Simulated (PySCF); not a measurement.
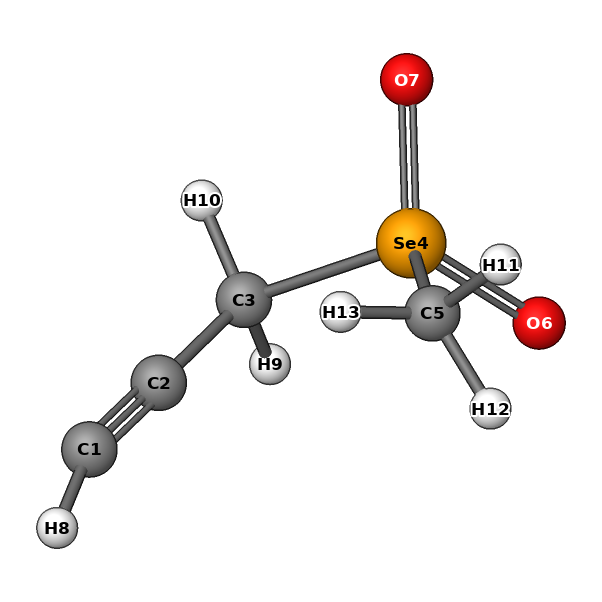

The questions are on isotropic NMR shieldings of the H atoms. Geometry: a frame of a GFN2-xTB molecular-dynamics simulation, not a minimum. Level of theory: GIAO PBE0/pcSseg-1 NMR shielding, non-relativistic, gas phase (PySCF 2.14.0).

Which H atom is the most shielded (lowest chemical shift)?

H13 (29.94 ppm).

Which H atom is the least shielded (highest chemical shift)?

H9 (26.08 ppm).

How wide is the range of H shifts?

3.86 ppm.

Give the isotropic NMR shieldings of the H atoms atom by atom.

| atom | σ (ppm) |
| --- | --- |
| H8 | 28.18 |
| H9 | 26.08 |
| H10 | 26.20 |
| H11 | 27.09 |
| H12 | 27.59 |
| H13 | 29.94 |

Cost: the PBE0/pcSseg-1 NMR shielding run behind this (13 atoms in its input) took 58 s on one thread (processor not recorded).
